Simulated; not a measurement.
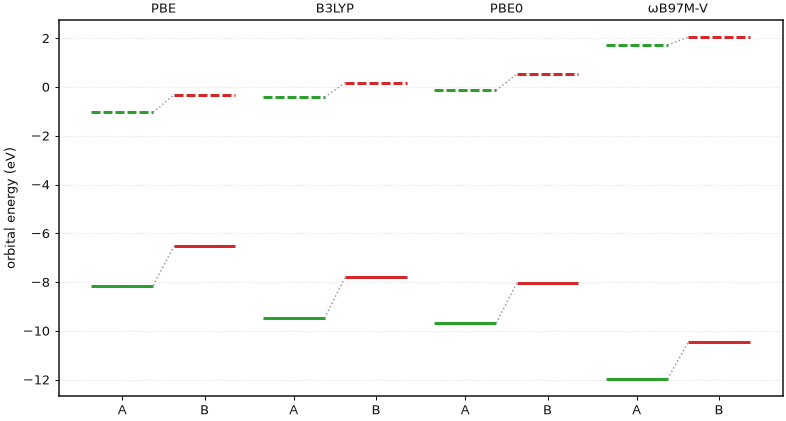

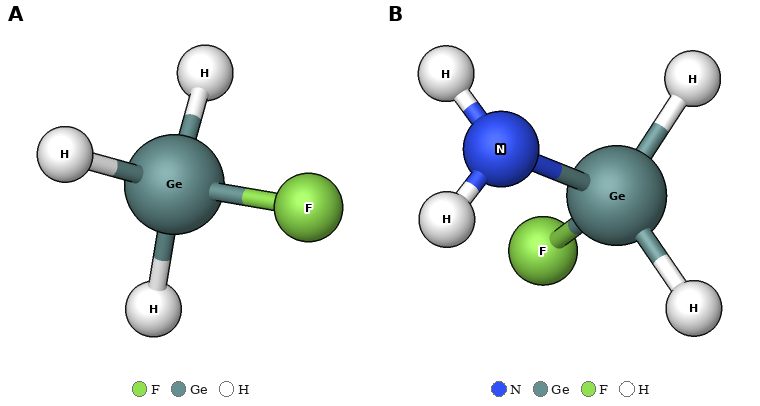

One change: A, GeH₃F (SMILES [F][GeH3]), becomes B, GeNH₄F (SMILES [NH2][GeH2][F]). H on Ge is replaced by NH₂. HOMO (solid) and LUMO (dashed) computed in def2-TZVPP at PBE0-D4/def2-TZVP geometries, both minima by their frequencies, gas phase. Empty levels above zero depend strongly on the basis.

### What does the change do to HOMO and LUMO?

PBE: the HOMO rises by 1.60 eV, the LUMO rises by 0.71 eV, and the separation goes from 7.10 to 6.21 eV. B3LYP: the HOMO rises by 1.69 eV, the LUMO rises by 0.60 eV, and the separation goes from 9.05 to 7.97 eV. PBE0: the HOMO rises by 1.64 eV, the LUMO rises by 0.66 eV, and the separation goes from 9.55 to 8.57 eV. ωB97M-V: the HOMO rises by 1.50 eV, the LUMO rises by 0.32 eV, and the separation goes from 13.69 to 12.51 eV.

### Do the functionals agree on the effect?

They agree on the direction for both levels; the HOMO shift lies between 1.50 and 1.69 eV and the LUMO shift between 0.32 and 0.71 eV, while the separations themselves differ by up to 6.6 eV between functionals.
